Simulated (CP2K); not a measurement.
**PM6 run of SiHSOF2 (SMILES O[Si](F)(F)[S])**

What is the energy difference between two shapes of SiHSOF2 at PM6? 

Program for the calculation: CP2K 2026.2.

2 further runs of the same task are left out: 2 set aside as unsound or not needed.

## Step 1: The system as given

SiHSOF2 has 6 atoms, charge 0, and is taken as a doublet. As SMILES, `O[Si](F)(F)[S]`. The coordinates come from a GFN2-xTB relaxation. This is one conformer, not always the lowest.

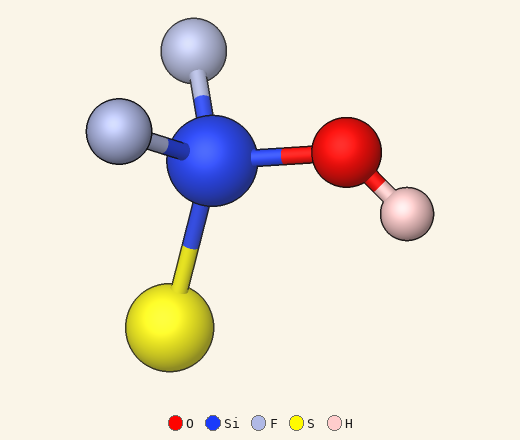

The structure, seen from a chosen angle (oxygen red, silicon blue, fluorine light blue, sulfur yellow, hydrogen pink).

## Step 2: Energy and gradient at PM6

File molecule.xyz:

```xyz
6

O     -0.789640    -0.141050     1.016190
Si     0.280190    -0.130500    -0.170360
F      1.730800    -0.115910     0.473850
F      0.223360    -1.537450    -0.903020
S      0.057060     1.446160    -1.555270
H     -1.501770     0.478750     1.138600
```

File run.py:

```python
import numpy as np
from ase.io import read
from ase.calculators.cp2k import CP2K

atoms = read("molecule.xyz")
atoms.set_cell([13.2, 13.0, 12.7])
atoms.center()
inp = """
&FORCE_EVAL
   METHOD QS
   &DFT
      CHARGE 0
      MULTIPLICITY 2
      SPIN_POLARIZED T
      &QS
         METHOD PM6
         EPS_DEFAULT 1.0E-10
         &SE
            &COULOMB
               CUTOFF [angstrom] 50
               RC_RANGE [angstrom] 0
            &END COULOMB
            &EXCHANGE
               CUTOFF [angstrom] 50
               RC_RANGE [angstrom] 0
            &END EXCHANGE
         &END SE
      &END QS
      &POISSON
         PERIODIC NONE
         POISSON_SOLVER ANALYTIC
      &END POISSON
      &SCF
         SCF_GUESS ATOMIC
         EPS_SCF 1.0E-06
         MAX_SCF 100
         ADDED_MOS 2
         &DIAGONALIZATION
            ALGORITHM STANDARD
         &END DIAGONALIZATION
         &MIXING
            METHOD DIRECT_P_MIXING
            ALPHA 0.4
         &END MIXING
      &END SCF
      &PRINT
         &MOMENTS
            PERIODIC F
            REFERENCE COM
            MAX_MOMENT 1
         &END MOMENTS
         &MO ON
            ENERGIES T
            OCCUPATION_NUMBERS T
            NDIGITS 6
            &EACH
               QS_SCF 0
            &END EACH
            ADD_LAST NUMERIC
         &END MO
         &HIRSHFELD OFF
         &END HIRSHFELD
      &END PRINT
   &END DFT
   &SUBSYS
   &END SUBSYS
&END FORCE_EVAL
"""
calc = CP2K(command="cp2k.psmp -s", label="qs", inp=inp, basis_set=None, basis_set_file=None, potential_file=None, pseudo_potential=None, xc=None, cutoff=None, max_scf=None, charge=None, uks=False,
            force_eval_method=None, print_level="LOW", poisson_solver=None, stress_tensor=False)
atoms.calc = calc
e = atoms.get_potential_energy()
f = atoms.get_forces()
print(f"energy = {e:.6f} eV")
print("forces (eV/angstrom):")
for s, v in zip(atoms.get_chemical_symbols(), f):
    print(f"{s:2s} {v[0]:10.5f} {v[1]:10.5f} {v[2]:10.5f}")
```

The run is started by

```bash
$ OMP_NUM_THREADS=1 python run.py
```

Standard output:

```text
energy = -1499.493365 eV
forces (eV/angstrom):
O    -0.25072    0.78117   -0.55513
Si    1.13485   -0.53352   -0.67074
F    -0.72800    0.19135   -0.34953
F    -0.09499    0.78576    0.23272
S     0.14168   -0.86872    0.74442
H    -0.20281   -0.35605    0.59826
```

qs.out:

```text
CP2K| version string:                                       CP2K version 2026.2
 CP2K| Input file name                                                    qs.inp

 GLOBAL| Basis set file name                                           BASIS_SET
 GLOBAL| Potential file name                                           POTENTIAL
 GLOBAL| Coordinate file name                                      __STD_INPUT__
 GLOBAL| Method name                                                        CP2K
 GLOBAL| Project name                                                         qs
 GLOBAL| Run type                                                   ENERGY_FORCE
 GLOBAL| FFT library                                                       FFTW3
 GLOBAL| Diagonalization library                                       ScaLAPACK
 GLOBAL| Global print level                                                  LOW
 GLOBAL| Total number of message passing processes                             1
 GLOBAL| Number of threads for this process                                    1
 GLOBAL| CPU model name                          Intel(R) Xeon(R) Platinum 8488C

 GENERATE|  Preliminary Number of Bonds generated:                             0
 GENERATE|  Achieved consistency in connectivity generation.

 *** WARNING in qs_kind_types.F:2264 :: Information provided in the input ***
 *** file regarding BASIS for KIND <O> will be ignored!                   ***

 *** WARNING in qs_kind_types.F:2264 :: Information provided in the input ***
 *** file regarding BASIS for KIND <Si> will be ignored!                  ***

 *** WARNING in qs_kind_types.F:2264 :: Information provided in the input ***
 *** file regarding BASIS for KIND <F> will be ignored!                   ***

 *** WARNING in qs_kind_types.F:2264 :: Information provided in the input ***
 *** file regarding BASIS for KIND <S> will be ignored!                   ***

 *** WARNING in qs_kind_types.F:2264 :: Information provided in the input ***
 *** file regarding BASIS for KIND <H> will be ignored!                   ***

                                   2008 - 2015

 SEMIEMPIRICAL|                             Coulomb Integral cutoff/taper values
 SEMIEMPIRICAL| Cutoff [a.u.]                                             94.486
 SEMIEMPIRICAL| Taper  [a.u.]                                             94.486
 SEMIEMPIRICAL| Range  [a.u.]                                              0.000

 SEMIEMPIRICAL|                            Exchange Integral cutoff/taper values
 SEMIEMPIRICAL| Cutoff [a.u.]                                             94.486
 SEMIEMPIRICAL| Taper  [a.u.]                                             94.486
 SEMIEMPIRICAL| Range  [a.u.]                                              0.000

 TOTAL NUMBERS AND MAXIMUM NUMBERS

  Total number of            - Atomic kinds:                                   5
                             - Atoms:                                          6
                             - Shell sets:                                    13
                             - Shells:                                        13
                             - Primitive Cartesian functions:                 78
                             - Cartesian basis functions:                     33
                             - Spherical basis functions:                     31

  Maximum angular momentum of the orbital basis functions:                     2

 SCF PARAMETERS         Density guess:                                    ATOMIC
                        --------------------------------------------------------
                        max_scf:                                             100
                        max_scf_history:                                       0
                        max_diis:                                              4
                        --------------------------------------------------------
                        eps_scf:                                        1.00E-06
                        eps_scf_history:                                0.00E+00
                        eps_diis:                                       1.00E-01
                        eps_eigval:                                     1.00E-05
                        --------------------------------------------------------
                        level_shift [a.u.]:                             0.000000
                        added MOs                                         2    2
                        --------------------------------------------------------
                        Mixing method:                           DIRECT_P_MIXING
                        --------------------------------------------------------
                        No outer SCF

 Extrapolation method: initial_guess

 Spin 1

 Number of electrons:                                                         16
 Number of occupied orbitals:                                                 16
 Number of molecular orbitals:                                                18

 Spin 2

 Number of electrons:                                                         15
 Number of occupied orbitals:                                                 15
 Number of molecular orbitals:                                                17

 Number of orbital functions:                                                 31
 Number of independent orbital functions:                                     31

 SCF WAVEFUNCTION OPTIMIZATION

  Step     Update method      Time    Convergence         Total energy    Change
  ------------------------------------------------------------------------------
     1 P_Mix/Diag. 0.40E+00    0.0     0.39392944       -50.4317939916 -5.04E+01
     2 P_Mix/Diag. 0.40E+00    0.0     0.22692991       -52.0460683759 -1.61E+00
     3 P_Mix/Diag. 0.40E+00    0.0     0.13785584       -53.1412137235 -1.10E+00
     4 P_Mix/Diag. 0.40E+00    0.0     0.08361557       -53.8631155436 -7.22E-01
     5 DIIS/Diag.  0.95E-02    0.0     0.08085539       -54.3277365625 -4.65E-01
     6 DIIS/Diag.  0.29E-02    0.0     0.00395723       -55.1040590470 -7.76E-01
     7 DIIS/Diag.  0.23E-02    0.0     0.01248139       -55.1045530298 -4.94E-04
     8 DIIS/Diag.  0.39E-02    0.0     0.00787799       -55.1045908176 -3.78E-05
     9 DIIS/Diag.  0.64E-03    0.0     0.00251048       -55.1052928404 -7.02E-04
    10 DIIS/Diag.  0.50E-03    0.0     0.00403054       -55.1053212276 -2.84E-05
    11 DIIS/Diag.  0.29E-03    0.0     0.00310066       -55.1053494650 -2.82E-05
    12 DIIS/Diag.  0.17E-03    0.0     0.00204581       -55.1053618255 -1.24E-05
    13 DIIS/Diag.  0.10E-03    0.0     0.00123301       -55.1053664526 -4.63E-06
    14 DIIS/Diag.  0.79E-04    0.0     0.00117556       -55.1053683888 -1.94E-06
    15 DIIS/Diag.  0.52E-04    0.0     0.00110095       -55.1053696291 -1.24E-06
    16 DIIS/Diag.  0.29E-04    0.0     0.00050721       -55.1053702132 -5.84E-07
    17 DIIS/Diag.  0.20E-04    0.0     0.00019194       -55.1053703173 -1.04E-07
    18 DIIS/Diag.  0.20E-04    0.0     0.00030149       -55.1053703443 -2.70E-08
    19 DIIS/Diag.  0.21E-04    0.0     0.00038451       -55.1053703779 -3.36E-08
    20 DIIS/Diag.  0.21E-04    0.0     0.00023555       -55.1053704112 -3.33E-08
    21 DIIS/Diag.  0.21E-04    0.0     0.00023808       -55.1053704290 -1.78E-08
    22 DIIS/Diag.  0.22E-04    0.0     0.00023759       -55.1053704466 -1.76E-08
    23 DIIS/Diag.  0.22E-04    0.0     0.00011505       -55.1053704641 -1.75E-08
    24 DIIS/Diag.  0.22E-04    0.0     0.00008932       -55.1053704726 -8.49E-09
    25 DIIS/Diag.  0.22E-04    0.0     0.00000356       -55.1053704792 -6.58E-09
    26 DIIS/Diag.  0.22E-04    0.0     0.00006239       -55.1053704794 -2.59E-10
    27 DIIS/Diag.  0.22E-04    0.0     0.00013647       -55.1053704748  4.60E-09
    28 DIIS/Diag.  0.22E-04    0.0     0.00004188       -55.1053704849 -1.01E-08
    29 DIIS/Diag.  0.22E-04    0.0     0.00002998       -55.1053704880 -3.09E-09
    30 DIIS/Diag.  0.22E-04    0.0     0.00041157       -55.1053704902 -2.21E-09
    31 DIIS/Diag.  0.22E-04    0.0     0.00021171       -55.1053704600  3.03E-08
    32 DIIS/Diag.  0.22E-04    0.0     0.00021248       -55.1053704446  1.54E-08
    33 DIIS/Diag.  0.21E-04    0.0     0.00026271       -55.1053704293  1.53E-08
    34 DIIS/Diag.  0.21E-04    0.0     0.00112909       -55.1053704105  1.88E-08
    35 DIIS/Diag.  0.20E-04    0.0     0.00122355       -55.1053703321  7.84E-08
    36 DIIS/Diag.  0.19E-04    0.0     0.00128669       -55.1053702514  8.07E-08
    37 DIIS/Diag.  0.18E-04    0.0     0.00152494       -55.1053701714  8.00E-08
    38 DIIS/Diag.  0.17E-04    0.0     0.00272134       -55.1053700829  8.84E-08
    39 DIIS/Diag.  0.14E-04    0.0     0.00297235       -55.1053699424  1.41E-07
    40 DIIS/Diag.  0.11E-04    0.0     0.00286330       -55.1053698149  1.28E-07
    41 DIIS/Diag.  0.90E-05    0.0     0.00915141       -55.1053697179  9.71E-08
    42 DIIS/Diag.  0.15E-05    0.0     0.00012656       -55.1053695923  1.26E-07
    43 DIIS/Diag.  0.11E-05    0.0     0.00015311       -55.1053695922  1.31E-10
    44 DIIS/Diag.  0.57E-06    0.0     0.00022902       -55.1053695922 -7.72E-11
    45 DIIS/Diag.  0.50E-06    0.0     0.00010086       -55.1053695925 -2.16E-10
    46 DIIS/Diag.  0.49E-06    0.0     0.00000570       -55.1053695924  9.62E-11
    47 DIIS/Diag.  0.49E-06    0.0     0.00008802       -55.1053695924 -6.79E-12
    48 DIIS/Diag.  0.42E-06    0.0     0.00004228       -55.1053695925 -9.62E-11
    49 DIIS/Diag.  0.42E-06    0.0     0.00001242       -55.1053695924  4.55E-11
    50 DIIS/Diag.  0.40E-06    0.0     0.00000980       -55.1053695924  9.78E-12
    51 DIIS/Diag.  0.39E-06    0.0     0.00001083       -55.1053695924 -1.18E-11
    52 DIIS/Diag.  0.36E-06    0.0     0.00000854       -55.1053695924 -1.33E-11
    53 DIIS/Diag.  0.35E-06    0.0     0.00000034       -55.1053695924  7.42E-12

  *** SCF run converged in    53 steps ***

  Core-core repulsion energy [eV]:                           1955.40852921758756
  Core Hamiltonian energy [eV]:                             -2504.35512761745622
  Two-electron integral energy [eV]:                        -1901.09353227417114
  Electronic energy [eV]:                                   -3454.90189375454156

  Total energy [eV]:                                        -1499.49336453695423

  Atomic reference energy [eV]:                              1488.92061676767275
  Heat of formation [kcal/mol]:                              -243.81337496540357

 MO| ALPHA EIGENVALUES AND OCCUPATION NUMBERS
 MO|
 MO|  Index      Eigenvalue [a.u.]        Eigenvalue [eV]             Occupation
 MO|      1              -1.500378             -40.827362               1.000000
 MO|      2              -1.494031             -40.654649               1.000000
 MO|      3              -1.135904             -30.909514               1.000000
 MO|      4              -1.086454             -29.563926               1.000000
 MO|      5              -0.729727             -19.856880               1.000000
 MO|      6              -0.620591             -16.887145               1.000000
[... 10 lines of this table left out ...]
 MO|     17              -0.020656              -0.562075               0.000000
 MO|     18              -0.005850              -0.159200               0.000000
 MO| Sum:                                                              16.000000
 MO| E(Fermi):           -0.374133 a.u.        -10.180665 eV
 MO| Band gap:            0.353477 a.u.          9.618590 eV

 MO| BETA EIGENVALUES AND OCCUPATION NUMBERS
 MO|
 MO|  Index      Eigenvalue [a.u.]        Eigenvalue [eV]             Occupation
 MO|      1              -1.500308             -40.825444               1.000000
 MO|      2              -1.493954             -40.652556               1.000000
 MO|      3              -1.134391             -30.868339               1.000000
 MO|      4              -0.920077             -25.036560               1.000000
 MO|      5              -0.728396             -19.820672               1.000000
 MO|      6              -0.616145             -16.766153               1.000000
[... 9 lines of this table left out ...]
 MO|     16              -0.115713              -3.148719               0.000000
 MO|     17              -0.015320              -0.416866               0.000000
 MO| Sum:                                                              15.000000
 MO| E(Fermi):           -0.357258 a.u.         -9.721473 eV
 MO| Band gap:            0.241544 a.u.          6.572754 eV

 SE_DIPOLE| Dipole type                                             non-periodic
 SE_DIPOLE| Moment [a.u.]           0.84194565      -0.82748487      -0.05430877
 SE_DIPOLE| Moment [Debye]          2.14001218      -2.10325654      -0.13803911
 SE_DIPOLE| Derivative [a.u.]       0.00000000       0.00000000       0.00000000

 ENERGY| Total FORCE_EVAL ( QS ) energy [hartree]            -55.105369592429170

 -------------------------------------------------------------------------------
 -                                                                             -
 -                                T I M I N G                                  -
 -                                                                             -
 -------------------------------------------------------------------------------
 SUBROUTINE                       CALLS  ASD         SELF TIME        TOTAL TIME
                                MAXIMUM       AVERAGE  MAXIMUM  AVERAGE  MAXIMUM
 CP2K                                 1  1.0    0.031    0.031    0.187    0.187
 qs_forces                            1  2.0    0.000    0.000    0.144    0.144
 qs_energies                          1  3.0    0.000    0.000    0.140    0.140
 scf_env_do_scf                       1  4.0    0.000    0.000    0.139    0.139
 scf_env_do_scf_inner_loop           53  5.0    0.002    0.002    0.139    0.139
 qs_scf_new_mos                      53  6.0    0.001    0.001    0.103    0.103
 calculate_dm_sparse                106  7.0    0.000    0.000    0.057    0.057
 cp_dbcsr_plus_fm_fm_t              106  8.0    0.001    0.001    0.056    0.056
 dbcsr_multiply_generic             106  9.0    0.002    0.002    0.041    0.041
 rebuild_ks_matrix                   54  6.9    0.000    0.000    0.031    0.031
 build_se_fock_matrix                54  7.9    0.000    0.000    0.031    0.031
 qs_ks_update_qs_env                 53  6.0    0.000    0.000    0.030    0.030
 make_m2s                           212 10.0    0.001    0.001    0.024    0.024
 build_fock_matrix_coulomb           54  8.9    0.006    0.006    0.021    0.021
 eigensolver_simple                 106  7.0    0.002    0.002    0.021    0.021
 -------------------------------------------------------------------------------

 -------------------------------------------------------------------------------
```

Run time: 1.5 s. Hardware: 1 thread of Intel Xeon Platinum 8488C (Sapphire Rapids), shared host; peak memory 0.19 GiB.

[end of part 1 of 2]
